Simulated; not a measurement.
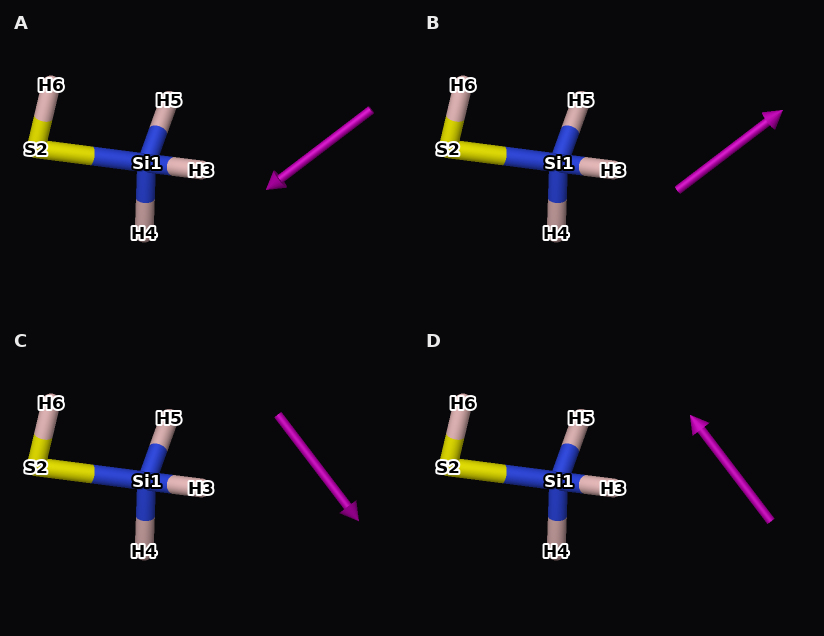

The same molecule four times, each with an arrow. Computed geometry: PBE0-D4/def2-TZVP optimisation. Method: RKS PBE0-D4/def2-TZVP.

**Which arrow points along the dipole moment, from the negative to the positive end?**

B. The dipole moment is 1.05 D; it points from the side of S2 to the side of H3, H5 (the outermost atoms at the two ends).

Timing: a run of the PBE0-D4/def2-TZVP vibrational analysis behind this (6 atoms in its input) needed 14 s of wall time on 4 threads of Arm Neoverse V2. The host was shared with other jobs. The program was a development build.
